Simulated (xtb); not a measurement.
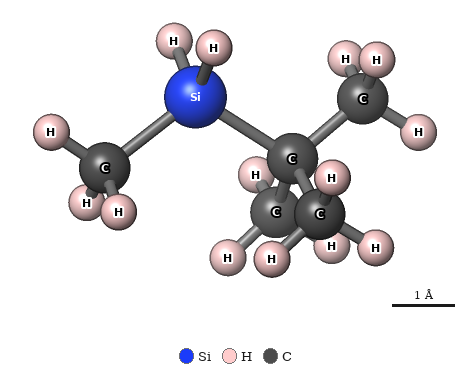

**Figure 1.** The structure as given in the input (ball-and-stick view, seen at a tilt). Bond lengths as drawn: C–C 1.53 Å, C–H 1.09 Å, C–Si 1.90 to 1.92 Å and H–Si 1.47 Å.

Run report: C$_{5}$H$_{14}$Si (charge +1), energy and gradient calculation

C$_{5}$H$_{14}$Si (SiH2Me(tBu)), charge +1, multiplicity 2, computed with GFN2-xTB (xtb 6.7.1).

The geometry is that of the parent species in another charge or spin state. The geometry comes from this level: GFN2-xTB.

**Input file (mol.xyz)**
```
20
start
Si     0.881060     0.979080     0.622110
H      0.889450     0.955310     2.092270
H      2.266080     0.970590     0.130040
C      0.011260     2.553600     0.018390
H      0.038580     2.636960    -1.064010
H      0.499020     3.433440     0.425570
H     -1.029410     2.584480     0.327170
C     -0.009520    -0.600950    -0.009830
C      0.758840    -1.837400     0.457480
C     -0.073030    -0.611640    -1.537940
C     -1.433880    -0.673110     0.543230
H      0.268290    -2.747740     0.111620
H      1.774490    -1.831000     0.068160
H      0.812570    -1.872820     1.543440
H      0.925690    -0.560970    -1.967690
H     -0.649380     0.232760    -1.910280
H     -0.548060    -1.526470    -1.893800
H     -2.026170     0.175270     0.206040
H     -1.427190    -0.675000     1.631670
H     -1.928710    -1.584400     0.206370
```

Run as:
```bash
xtb mol.xyz --grad -c 1 --uhf 1 --gfn 2 --json > xtb.out 2> xtb.err
```

**What the program printed**
```
* xtb version 6.7.1
   ID    Z sym.   atoms
    1   14 Si     1
    2    1 H      2, 3, 5-7, 12-20
    3    6 C      4, 8-11

           -------------------------------------------------
          |                Calculation Setup                |
           -------------------------------------------------

          program call               : xtb mol.xyz --grad -c 1 --uhf 1 --gfn 2 --json
          coordinate file            : mol.xyz
          omp threads                :                     1

           -------------------------------------------------
          |                 G F N 2 - x T B                 |
           -------------------------------------------------

      * Hamiltonian:
        H0-scaling (s, p, d)           1.850000    2.230000    2.230000
        zeta-weighting                 0.500000
      * Dispersion:
        s8                             2.700000
        a1                             0.520000
        a2                             5.000000
        s9                             5.000000
      * Repulsion:
        kExp                           1.500000    1.000000
        rExp                           1.000000
      * Coulomb:
        alpha                          2.000000
        third order                    shell-resolved
        anisotropic                    true
        a3                             3.000000
        a5                             4.000000
        cn-shift                       1.200000
        cn-exp                         4.000000
        max-rad                        5.000000

          ...................................................
          :                      SETUP                      :
          :.................................................:
          :  # basis functions                  44          :
          :  # atomic orbitals                  43          :
          :  # shells                           27          :
          :  # electrons                        37          :
          :  max. iterations                   250          :
          :  Hamiltonian                  GFN2-xTB          :
          :  restarted?                      false          :
          :  GBSA solvation                  false          :
          :  PC potential                    false          :
          :  electronic temp.          300.0000000     K    :
          :  accuracy                    1.0000000          :
          :  -> integral cutoff          0.2500000E+02      :
          :  -> integral neglect         0.1000000E-07      :
          :  -> SCF convergence          0.1000000E-05 Eh   :
          :  -> wf. convergence          0.1000000E-03 e    :
          :  Broyden damping             0.4000000          :
          :  net charge                          1          :
          :  unpaired electrons                  1          :
          ...................................................

 iter      E             dE          RMSdq      gap      omega  full diag
   1    -19.2321365 -0.192321E+02  0.527E+00    6.78       0.0  T
   2    -19.3198807 -0.877442E-01  0.303E+00    5.57       1.0  T
   3    -19.3343290 -0.144483E-01  0.225E+00    5.44       1.0  T
   4    -19.3758344 -0.415054E-01  0.125E+00    5.70       1.0  T
   5    -19.3789249 -0.309043E-02  0.102E+00    5.81       1.0  T
   6    -19.3791017 -0.176845E-03  0.306E-01    5.73       1.0  T
   7    -19.3795675 -0.465779E-03  0.158E-01    5.78       1.0  T
   8    -19.3795825 -0.149566E-04  0.928E-02    5.77       1.0  T
   9    -19.3795914 -0.898349E-05  0.419E-02    5.77       1.0  T
  10    -19.3795931 -0.161329E-05  0.271E-02    5.77       1.0  T
  11    -19.3795931 -0.252147E-07  0.182E-02    5.77       1.2  T
  12    -19.3795936 -0.564720E-06  0.474E-03    5.77       4.7  T
  13    -19.3795937 -0.468499E-07  0.235E-03    5.77       9.5  T
  14    -19.3795937 -0.242932E-07  0.959E-04    5.77      23.3  T
  15    -19.3795937 -0.341238E-10  0.369E-04    5.77      60.6  T

   *** convergence criteria satisfied after 15 iterations ***

         #    Occupation            Energy/Eh            Energy/eV
      -------------------------------------------------------------
         1        2.0000           -0.9341722             -25.4201
       ...           ...                  ...                  ...
        13        2.0000           -0.6303212             -17.1519
        14        2.0000           -0.6215572             -16.9134
        15        2.0000           -0.6113671             -16.6361
        16        2.0000           -0.6110552             -16.6277
        17        2.0000           -0.6009892             -16.3537
        18        1.9999           -0.5899893             -16.0544
        19        1.0001           -0.5732094             -15.5978 (HOMO)
        20                         -0.3610937              -9.8259 (LUMO)
        21                         -0.3487441              -9.4898
        22                         -0.3481807              -9.4745
        23                         -0.2568477              -6.9892
        24                         -0.2563242              -6.9749
       ...                                ...                  ...
        43                          0.5424771              14.7616
      -------------------------------------------------------------
                  HL-Gap            0.2121157 Eh            5.7720 eV
             Fermi-level           -0.5243755 Eh          -14.2690 eV

 SCC (total)                   0 d,  0 h,  0 min,  0.018 sec
 SCC setup                      ...        0 min,  0.000 sec (  0.696%)
 Dispersion                     ...        0 min,  0.000 sec (  0.680%)
 classical contributions        ...        0 min,  0.000 sec (  0.224%)
 integral evaluation            ...        0 min,  0.002 sec ( 11.031%)
 iterations                     ...        0 min,  0.010 sec ( 55.033%)
 molecular gradient             ...        0 min,  0.006 sec ( 31.125%)
 printout                       ...        0 min,  0.000 sec (  1.136%)

         :::::::::::::::::::::::::::::::::::::::::::::::::::::
         ::                     SUMMARY                     ::
         :::::::::::::::::::::::::::::::::::::::::::::::::::::
         :: total energy             -19.092920257836 Eh    ::
         :: gradient norm              0.100202399812 Eh/a0 ::
         :: HOMO-LUMO gap              5.771961533686 eV    ::
         ::.................................................::
         :: SCC energy               -19.379517404398 Eh    ::
         :: -> isotropic ES            0.098368526226 Eh    ::
         :: -> anisotropic ES         -0.007336331738 Eh    ::
         :: -> anisotropic XC          0.009384484444 Eh    ::
         :: -> dispersion             -0.011638737025 Eh    ::
         :: repulsion energy           0.286597146562 Eh    ::
         :: add. restraining           0.000000000000 Eh    ::
         :: total charge               1.000000000000 e     ::
         :::::::::::::::::::::::::::::::::::::::::::::::::::::

           -------------------------------------------------
          |                Property Printout                |
           -------------------------------------------------

    * Orbital Energies and Occupations

         #    Occupation            Energy/Eh            Energy/eV
      -------------------------------------------------------------
         1        2.0000           -0.9341722             -25.4201
       ...           ...                  ...                  ...
         7        2.0000           -0.6760343             -18.3958
         8        2.0000           -0.6746856             -18.3591
         9        2.0000           -0.6732929             -18.3212
        10        2.0000           -0.6412274             -17.4487
        11        2.0000           -0.6372551             -17.3406
        12        2.0000           -0.6314960             -17.1839
        13        2.0000           -0.6303212             -17.1519
        14        2.0000           -0.6215572             -16.9134
        15        2.0000           -0.6113671             -16.6361
        16        2.0000           -0.6110552             -16.6277
        17        2.0000           -0.6009892             -16.3537
        18        1.9999           -0.5899893             -16.0544
        19        1.0001           -0.5732094             -15.5978 (HOMO)
        20                         -0.3610937              -9.8259 (LUMO)
        21                         -0.3487441              -9.4898
        22                         -0.3481807              -9.4745
        23                         -0.2568477              -6.9892
        24                         -0.2563242              -6.9749
        25                         -0.0846959              -2.3047
        26                         -0.0748912              -2.0379
        27                         -0.0733677              -1.9964
        28                         -0.0235624              -0.6412
        29                         -0.0135454              -0.3686
        30                          0.0306179               0.8332
       ...                                ...                  ...
        43                          0.5424771              14.7616
      -------------------------------------------------------------
                  HL-Gap            0.2121157 Eh            5.7720 eV
             Fermi-level           -0.5243755 Eh          -14.2690 eV

     #   Z          covCN         q      C6AA      α(0)
     1  14 Si       3.639     0.548    96.461    18.836
     2   1 H        0.916    -0.014     3.322     2.851
     3   1 H        0.917    -0.015     3.328     2.853
     4   6 C        3.650    -0.214    25.128     7.200
     5   1 H        0.925     0.092     1.856     2.130
     6   1 H        0.925     0.095     1.833     2.117
     7   1 H        0.925     0.091     1.866     2.136
     8   6 C        3.795     0.001    20.561     6.457
     9   6 C        3.782    -0.135    23.121     6.850
    10   6 C        3.776    -0.134    23.105     6.848
    11   6 C        3.777    -0.134    23.103     6.848
    12   1 H        0.924     0.122     1.594     1.975
    13   1 H        0.925     0.077     2.010     2.217
    14   1 H        0.925     0.077     2.009     2.216
    15   1 H        0.925     0.077     2.011     2.218
    16   1 H        0.925     0.076     2.019     2.222
    17   1 H        0.924     0.118     1.627     1.995
    18   1 H        0.925     0.076     2.024     2.225
    19   1 H        0.925     0.077     2.011     2.217
    20   1 H        0.924     0.118     1.626     1.994

 Mol. C6AA /au·bohr⁶  :       2863.777414
 Mol. C8AA /au·bohr⁸  :      78018.942689
 Mol. α(0) /au        :         84.406209

Wiberg/Mayer (AO) data.
largest (>0.10) Wiberg bond orders for each atom

 ---------------------------------------------------------------------------
     #   Z sym  total        # sym  WBO       # sym  WBO       # sym  WBO
 ---------------------------------------------------------------------------
     1  14 Si   3.369 --     4 C    0.946     3 H    0.881     2 H    0.881
                             8 C    0.512
     2   1 H    0.999 --     1 Si   0.881
     3   1 H    0.999 --     1 Si   0.881
     4   6 C    3.978 --     7 H    0.962     5 H    0.962     6 H    0.955
                             1 Si   0.946
     5   1 H    0.991 --     4 C    0.962
     6   1 H    0.987 --     4 C    0.955
     7   1 H    0.992 --     4 C    0.962
     8   6 C    3.835 --     9 C    1.049    10 C    1.049    11 C    1.049
                             1 Si   0.512
     9   6 C    3.981 --     8 C    1.049    13 H    0.978    14 H    0.977
                            12 H    0.906
    10   6 C    3.982 --     8 C    1.049    16 H    0.977    15 H    0.976
                            17 H    0.910
    11   6 C    3.982 --     8 C    1.049    18 H    0.977    19 H    0.977
                            20 H    0.910
    12   1 H    0.977 --     9 C    0.906
    13   1 H    0.994 --     9 C    0.978
    14   1 H    0.994 --     9 C    0.977
    15   1 H    0.994 --    10 C    0.976
    16   1 H    0.994 --    10 C    0.977
    17   1 H    0.982 --    10 C    0.910
    18   1 H    0.994 --    11 C    0.977
    19   1 H    0.994 --    11 C    0.977
    20   1 H    0.982 --    11 C    0.910
 ---------------------------------------------------------------------------

Topologies differ in total number of bonds
Writing topology from bond orders to xtbtopo.mol

molecular dipole:
                 x           y           z       tot (Debye)
 q only:        0.355       0.251       0.247
   full:        0.130       0.044       0.090       0.417
molecular quadrupole (traceless):
                xx          xy          yy          xz          yz          zz
 q only:       -2.488       2.157       5.802       1.210       1.544      -3.314
  q+dip:       -2.761       1.177       5.694       0.306       0.848      -2.932
   full:       -3.205       2.100       6.948       0.816       1.525      -3.743

           -------------------------------------------------
          | TOTAL ENERGY              -19.092920257836 Eh   |
          | GRADIENT NORM               0.100202399812 Eh/α |
          | HOMO-LUMO GAP               5.771961533686 eV   |
           -------------------------------------------------

------------------------------------------------------------------------
------------------------------------------------------------------------
 total:
 *  cpu-time:     0 d,  0 h,  0 min,  0.030 sec
 * ratio c/w:     1.000 speedup
 SCF:
 *  cpu-time:     0 d,  0 h,  0 min,  0.018 sec
 * ratio c/w:     0.999 speedup
```

**Standard error**
```
normal termination of xtb
```

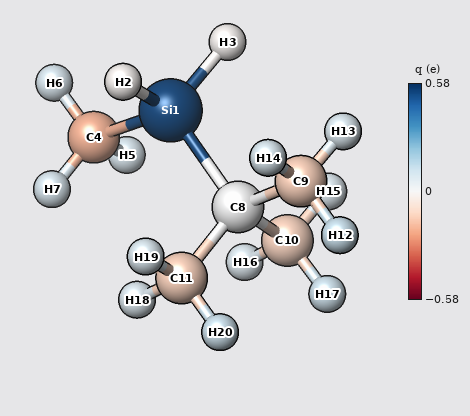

**Figure 2.** Mulliken charges, as the colour of each atom (ball-and-stick view, seen at a tilt; atoms are numbered from 1 in the order of the input). By element: Si +0.55, H −0.01 to +0.12 and C −0.21 to 0.00 e.

**Results in brief**

- outcome: converged
- electrons treated: 37
- total energy: −19.092920 hartree
- dispersion energy: −0.011639 hartree
- basis functions: 44
- largest force: 4.074 eV/Å
- hardware: 1 thread of Intel Xeon @ 2.50GHz (Skylake/Cascade Lake), 128 GiB of memory available, shared host
- peak memory: 0.07 GiB
